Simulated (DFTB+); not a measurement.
# triplet CHP: levels of theory compared

We compute a comparison of 3 runs (DFTB2, DFTB2-D4, DFTB3-D3(BJ)) of triplet CHP. 

The calculation is run with DFTB+ 25.1.

7 further runs of the same task are left out: 7 set aside as unsound or not needed.

### 1 Starting point

CHP has 3 atoms, charge 0, and is taken as a triplet. SMILES of the parent species: `C#P`. The shape is that of a GFN2-xTB optimisation. That shape belongs to the parent species and isn't relaxed for this state.

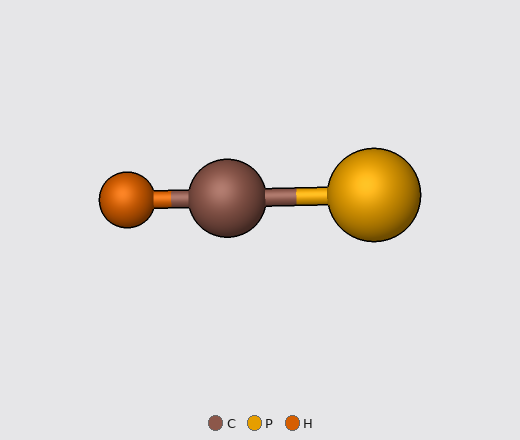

The structure, seen from a chosen angle (carbon brown, phosphorus amber, hydrogen orange).

### 2 Energy and gradient at DFTB2 (run 1)

File mol.xyz:

```xyz
3

C     -0.137100     0.059840    -0.066440
P      1.149220    -0.512680     0.574210
H     -1.012120     0.452840    -0.507770
```

File dftb_in.hsd:

```
# DFTB2 energy and gradient
Geometry = xyzFormat {
  <<< "mol.xyz"
}

Hamiltonian = DFTB {
  SCC = Yes
  SlaterKosterFiles = Type2FileNames {
    Prefix = "slakos/"
    Separator = ""
    Suffix = ".spl"
    LowerCaseTypeName = Yes
  }
  MaxAngularMomentum = {
    C = "p"
    P = "d"
    H = "s"
  }
  SCCTolerance = 1e-08
  MaxSCCIterations = 300
  Filling = Fermi {
    Temperature [K] = 300
  }
  SpinPolarisation = Colinear {
    UnpairedElectrons = 2
  }
  SpinConstants = {
    ShellResolvedSpin = No
    C = -0.023
    P = -0.015
    H = -0.072
  }
}

Analysis = {
  PrintForces = Yes
}

Options = {
  WriteResultsTag = Yes
}

ParserOptions = {
  ParserVersion = 14
}
```

On the command line:

```sh
$ dftb+ > run.log
```

Standard output:

```text
|  DFTB+ development version (commit: a23bfb2)

Reading input file 'dftb_in.hsd'
Parser version: 14

--------------------------------------------------------------------------------
Reading SK-files:
./slakos/cc.spl
./slakos/cp.spl
./slakos/ch.spl
./slakos/pp.spl
./slakos/ph.spl
./slakos/hh.spl
Done.

Processed input in HSD format written to 'dftb_pin.hsd'

Starting initialization...
--------------------------------------------------------------------------------
OpenMP threads:              1
Chosen random seed:          185978679
Current stacksize:           unlimited
Mode:                        Static calculation
Self consistent charges:     Yes
SCC-tolerance:                 0.100000E-07
Max. scc iterations:                    300
Shell resolved Hubbard:      No
Spin polarisation:           Yes
Nr. of up electrons:             6.000000
Nr. of down electrons:           4.000000
Periodic boundaries:         No
Electronic solver:           Relatively robust
Mixer:                       Broyden mixer
Mixing parameter:                  0.200000
Nr. of chrg. vec. in memory:            300
Max. SCC-cycles:                        300
Electronic temperature:              0.950045E-03 H      0.258520E-01 eV
Initial charges:             Set automatically (system chrg:   0.000E+00)
Included shells:             C:  s, p
                             P:  s, p, d
                             H:  s
Spin coupling constants:     C   1(s)-1(s):  -0.230000E-01
                             C   1(s)-2(p):  -0.230000E-01
                             C   2(p)-1(s):  -0.230000E-01
                             C   2(p)-2(p):  -0.230000E-01
                             P   1(s)-1(s):  -0.150000E-01
                             P   1(s)-2(p):  -0.150000E-01
                             P   1(s)-3(d):  -0.150000E-01
                             P   2(p)-1(s):  -0.150000E-01
                             P   2(p)-2(p):  -0.150000E-01
                             P   2(p)-3(d):  -0.150000E-01
                             P   3(d)-1(s):  -0.150000E-01
                             P   3(d)-2(p):  -0.150000E-01
                             P   3(d)-3(d):  -0.150000E-01
                             H   1(s)-1(s):  -0.720000E-01
Extra options:
                             Mulliken analysis
                             Force calculation
Force type                   original

--------------------------------------------------------------------------------

***  Geometry step: 0

 iSCC Total electronic   Diff electronic      SCC error
    1   -0.38140314E+01    0.00000000E+00    0.57298226E+00
    2   -0.38142124E+01   -0.38140314E+01    0.69370433E-01
    3   -0.38152883E+01   -0.18097008E-03    0.38445208E-01
    4   -0.38156247E+01   -0.10758590E-02    0.20883918E-01
    5   -0.38156398E+01   -0.33641814E-03    0.36341721E-02
    6   -0.38156398E+01   -0.15078196E-04    0.26772089E-02
    7   -0.38156402E+01   -0.59847788E-07    0.31330460E-03
    8   -0.38156402E+01   -0.33889050E-06    0.15034664E-03
    9   -0.38156402E+01   -0.67590156E-09    0.22565356E-05
   10   -0.38156402E+01   -0.39488062E-08    0.10477683E-05
   11   -0.38156402E+01    0.75495166E-14    0.33188385E-09

Total Energy:                       -3.6931777217 H         -100.4965 eV
Extrapolated to 0K:                 -3.6944947632 H         -100.5323 eV
Total Mermin free energy:           -3.6958118046 H         -100.5682 eV
Force related energy:               -3.6958118046 H         -100.5682 eV

--------------------------------------------------------------------------------
--------------------------------------------------------------------------------
SCC                                    +       0.01 ( 80.2%)       0.11 ( 99.1%)
--------------------------------------------------------------------------------
Missing                                +       0.00 ( 19.8%)       0.00 (  0.9%)
Total                                  =       0.01 (100.0%)       0.11 (100.0%)
--------------------------------------------------------------------------------
```

detailed.out:

```text
Fermi distribution function

Calculation with static geometry

********************************************************************************
 iSCC Total electronic   Diff electronic      SCC error
   11   -0.38156402E+01    0.75495166E-14    0.33188385E-09
********************************************************************************

 Total charge:    -0.00000000

 Atomic gross charges (e)
 Atom           Charge
    1      -0.12850794
    2      -0.01538590
    3       0.14389385

Nr. of electrons (up):      6.00000000
Atom populations (up)
 Atom       Population
    1       2.48020528
    2       3.11342665
    3       0.40636807

l-shell populations (up)
 Atom Sh.   l       Population
    1   1   0       0.69819751
    1   2   1       1.78200777
    2   1   0       0.88581522
    2   2   1       1.91687523
    2   3   2       0.31073621
    3   1   0       0.40636807

[... 52 lines left out ...]
Band energy:                        -2.1600935182 H          -58.7791 eV
[... 7 lines left out ...]
Band energy:                        -1.6017963347 H          -43.5871 eV
[... 5 lines left out ...]
Energy H0:                          -3.7985082169 H         -103.3627 eV
Energy SCC:                          0.0019018802 H            0.0518 eV
Energy SPIN:                        -0.0190338266 H           -0.5179 eV
Total Electronic energy:            -3.8156401633 H         -103.8289 eV
Repulsive energy:                    0.1224624416 H            3.3324 eV
Total energy:                       -3.6931777217 H         -100.4965 eV
Extrapolated to 0:                  -3.6944947632 H         -100.5323 eV
Total Mermin free energy:           -3.6958118046 H         -100.5682 eV
Force related energy:               -3.6958118046 H         -100.5682 eV

Non-constrained calculation

SCC converged

Total Forces
    1     -0.072413220570      0.032153890824     -0.035946661962
    2      0.090407707183     -0.040237700657      0.045025425523
    3     -0.017994486613      0.008083809833     -0.009078763561

Maximal derivative component:        0.904077E-01 au

Dipole moment:   -0.27533533    0.12351064   -0.13863342 au
Dipole moment:   -0.69983265    0.31393276   -0.35237103 Debye
```

It took 0.16 s on 1 thread of AMD EPYC 9B14 (Zen 4), shared host.

### 3 Energy and gradient at DFTB2-D4 (run 2)

dftb_in.hsd: that of step 2 with these lines changed.

```diff
@@ -1,4 +1,8 @@
 # DFTB2 energy and gradient
-Geometry = xyzFormat {
-  <<< "mol.xyz"
+Geometry = GenFormat {
+  3 C
+  C P H
+     1  1     -0.137100      0.059840     -0.066440
+     2  2      1.149220     -0.512680      0.574210
+     3  3     -1.012120      0.452840     -0.507770
 }
@@ -32,2 +36,9 @@
   }
+  Dispersion = DftD4 {
+    s6 = 1.0
+    s8 = 1.2916225
+    s9 = 0.0
+    a1 = 0.5965326
+    a2 = 4.8778602
+  }
 }
```

On the command line:

```sh
$ dftb+ > dftb.out
```

Standard output:

```text
|  DFTB+ development version (commit: a23bfb2)

Reading input file 'dftb_in.hsd'
Parser version: 14

--------------------------------------------------------------------------------
Reading SK-files:
./slakos/cc.spl
./slakos/cp.spl
./slakos/ch.spl
./slakos/pp.spl
./slakos/ph.spl
./slakos/hh.spl
Done.

Processed input in HSD format written to 'dftb_pin.hsd'

Starting initialization...
--------------------------------------------------------------------------------
OpenMP threads:              1
Chosen random seed:          185979147
Current stacksize:           unlimited
Mode:                        Static calculation
Self consistent charges:     Yes
SCC-tolerance:                 0.100000E-07
Max. scc iterations:                    300
Shell resolved Hubbard:      No
Spin polarisation:           Yes
Nr. of up electrons:             6.000000
Nr. of down electrons:           4.000000
Periodic boundaries:         No
Electronic solver:           Relatively robust
Mixer:                       Broyden mixer
Mixing parameter:                  0.200000
Nr. of chrg. vec. in memory:            300
Max. SCC-cycles:                        300
Electronic temperature:              0.950045E-03 H      0.258520E-01 eV
[... 1 set-up line as earlier in the session ...]
Included shells:             C:  s, p
                             P:  s, p, d
                             H:  s
Using DFT-D4 dispersion corrections
Spin coupling constants:     C   1(s)-1(s):  -0.230000E-01
                             C   1(s)-2(p):  -0.230000E-01
                             C   2(p)-1(s):  -0.230000E-01
                             C   2(p)-2(p):  -0.230000E-01
                             P   1(s)-1(s):  -0.150000E-01
                             P   1(s)-2(p):  -0.150000E-01
                             P   1(s)-3(d):  -0.150000E-01
                             P   2(p)-1(s):  -0.150000E-01
                             P   2(p)-2(p):  -0.150000E-01
                             P   2(p)-3(d):  -0.150000E-01
                             P   3(d)-1(s):  -0.150000E-01
                             P   3(d)-2(p):  -0.150000E-01
                             P   3(d)-3(d):  -0.150000E-01
                             H   1(s)-1(s):  -0.720000E-01
Extra options:
                             Mulliken analysis
                             Force calculation
Force type                   original

--------------------------------------------------------------------------------

***  Geometry step: 0

 iSCC Total electronic   Diff electronic      SCC error
    1   -0.38140314E+01    0.00000000E+00    0.57298226E+00
    2   -0.38142124E+01   -0.38140314E+01    0.69370433E-01
    3   -0.38152883E+01   -0.18097008E-03    0.38445208E-01
    4   -0.38156247E+01   -0.10758590E-02    0.20883918E-01
    5   -0.38156398E+01   -0.33641814E-03    0.36341721E-02
    6   -0.38156398E+01   -0.15078196E-04    0.26772089E-02
    7   -0.38156402E+01   -0.59847788E-07    0.31330460E-03
    8   -0.38156402E+01   -0.33889050E-06    0.15034664E-03
    9   -0.38156402E+01   -0.67590156E-09    0.22565356E-05
   10   -0.38156402E+01   -0.39488062E-08    0.10477683E-05
   11   -0.38156402E+01    0.75495166E-14    0.33188385E-09

Total Energy:                       -3.6936483287 H         -100.5093 eV
Extrapolated to 0K:                 -3.6949653701 H         -100.5451 eV
Total Mermin free energy:           -3.6962824116 H         -100.5810 eV
Force related energy:               -3.6962824116 H         -100.5810 eV

--------------------------------------------------------------------------------
--------------------------------------------------------------------------------
SCC                                    +       0.01 ( 79.0%)       0.01 ( 90.9%)
--------------------------------------------------------------------------------
Missing                                +       0.00 ( 21.0%)       0.00 (  9.1%)
Total                                  =       0.01 (100.0%)       0.01 (100.0%)
--------------------------------------------------------------------------------
```

detailed.out:

```text
Fermi distribution function

Calculation with static geometry

********************************************************************************
 iSCC Total electronic   Diff electronic      SCC error
   11   -0.38156402E+01    0.75495166E-14    0.33188385E-09
********************************************************************************

 Total charge:    -0.00000000

 Atomic gross charges (e)
 Atom           Charge
    1      -0.12850794
    2      -0.01538590
    3       0.14389385

Nr. of electrons (up):      6.00000000
Atom populations (up)
 Atom       Population
    1       2.48020528
    2       3.11342665
    3       0.40636807

l-shell populations (up)
 Atom Sh.   l       Population
    1   1   0       0.69819751
    1   2   1       1.78200777
    2   1   0       0.88581522
    2   2   1       1.91687523
    2   3   2       0.31073621
    3   1   0       0.40636807

[... 52 lines left out ...]
Band energy:                        -2.1600935182 H          -58.7791 eV
[... 7 lines left out ...]
Band energy:                        -1.6017963347 H          -43.5871 eV
[... 5 lines left out ...]
Energy H0:                          -3.7985082169 H         -103.3627 eV
Energy SCC:                          0.0019018802 H            0.0518 eV
Energy SPIN:                        -0.0190338266 H           -0.5179 eV
Total Electronic energy:            -3.8156401633 H         -103.8289 eV
Repulsive energy:                    0.1224624416 H            3.3324 eV
Dispersion energy:                  -0.0004706069 H           -0.0128 eV
Total energy:                       -3.6936483287 H         -100.5093 eV
Extrapolated to 0:                  -3.6949653701 H         -100.5451 eV
Total Mermin free energy:           -3.6962824116 H         -100.5810 eV
Force related energy:               -3.6962824116 H         -100.5810 eV

Non-constrained calculation

SCC converged

Total Forces
    1     -0.072409039067      0.032152019127     -0.035944562865
    2      0.090403630198     -0.040235881946      0.045023388571
    3     -0.017994591130      0.008083862819     -0.009078825706

Maximal derivative component:        0.904036E-01 au

Dipole moment:   -0.27533533    0.12351064   -0.13863342 au
Dipole moment:   -0.69983265    0.31393276   -0.35237103 Debye
```

Run time: 0.06 s. Hardware: 1 thread of AMD EPYC 9B14 (Zen 4), shared host.

[end of part 1 of 2]
